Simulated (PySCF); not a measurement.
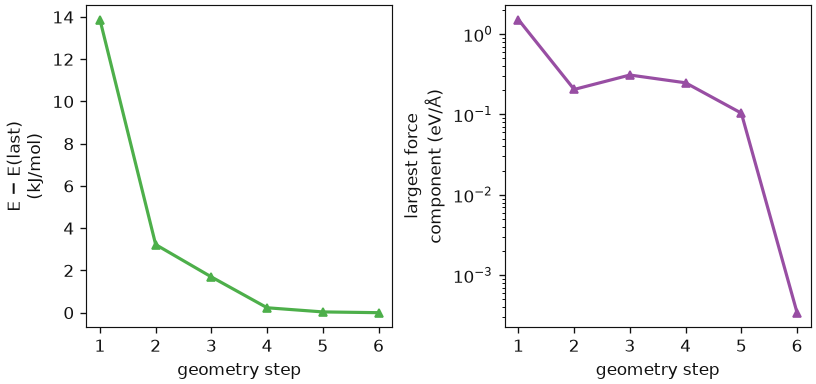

History of a geometry optimisation. PtS2 molecule, multiplicity 3; PySCF, UKS-based PBE0, Pt def2-SVP with ECP60, S def2-SVP; non-relativistic Hamiltonian with scalar-relativistic core potentials; density fitting. The start has point group C2v, which is kept. A held symmetry can leave a saddle point.

The optimisation met its thresholds at geometry 6, counting the start as the first. The energy fell by about 14 kJ/mol from the first step to the last. The largest force component goes from about 1.5 eV/Å at the start to 3 × 10⁻⁴ eV/Å at the end.

Timing: the PySCF run behind this (3 atoms in its input) needed 7.6 s of wall time on 4 threads (processor not recorded).
